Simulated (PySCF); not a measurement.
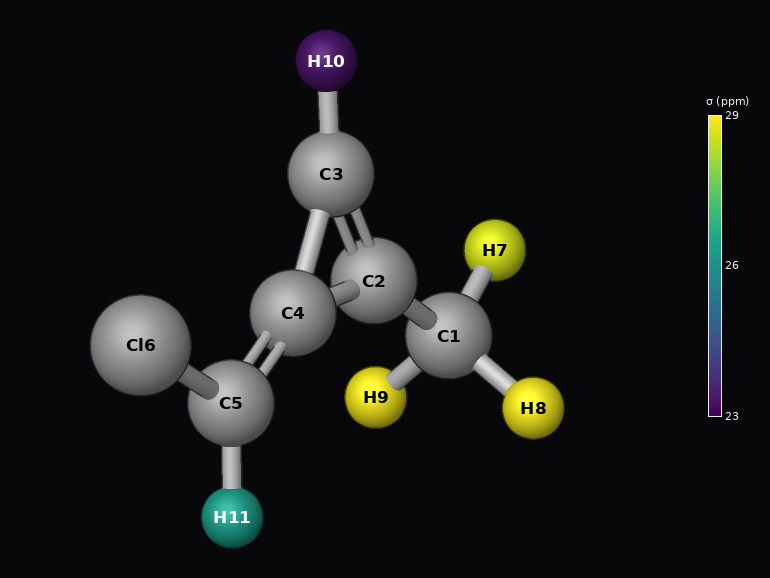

Atoms are coloured by their isotropic NMR shieldings (H only, the others grey). The geometry was computed by an optimisation with PBE0-D3(BJ)/def2-SVP. No frequency run is at hand to confirm it as a minimum. Level of theory: GIAO PBE0/pcSseg-1 NMR shielding, non-relativistic, IEF-PCM tetrahydrofuran (PySCF 2.14.0).

List the isotropic NMR shieldings of the H atoms.

```
atom  σ (ppm)
  H7    28.61
  H8    28.88
  H9    28.88
 H10    23.34
 H11    26.34
```

Cost: the PBE0/pcSseg-1 NMR shielding run behind this (11 atoms in its input) took 7.2 s (wall time) on one thread (processor not recorded).
